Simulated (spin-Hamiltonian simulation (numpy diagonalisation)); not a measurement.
# Eu²⁺: resonance fields against angle

Each point is a computed resonance of Eu²⁺ at 9.4 GHz for one direction of the field in the zy plane; larger points absorb more strongly. Spin S = 7/2; g = 1.9919; D = 974 MHz. Nuclei are left out.

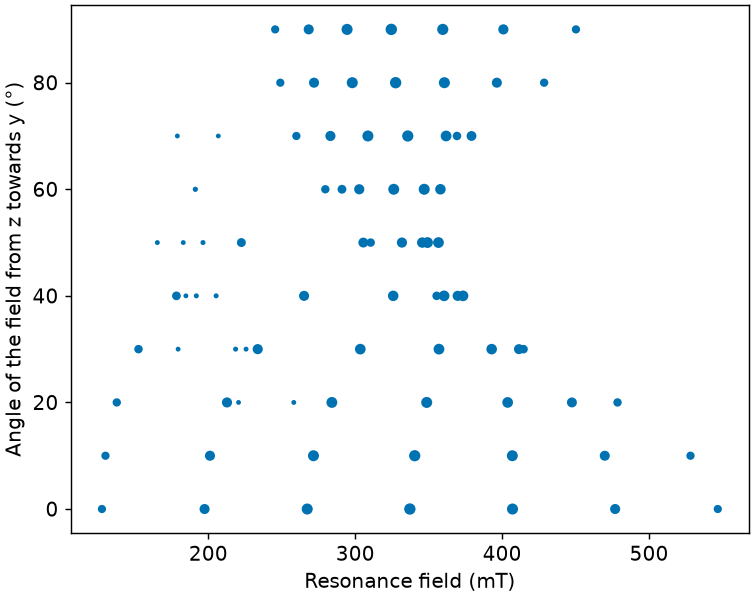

A spin of 7/2 has seven allowed transitions in a strong field; where the zero-field splitting mixes the levels, further weak ones appear. With the field along z the lines run from 127.5 to 546.8 mT.
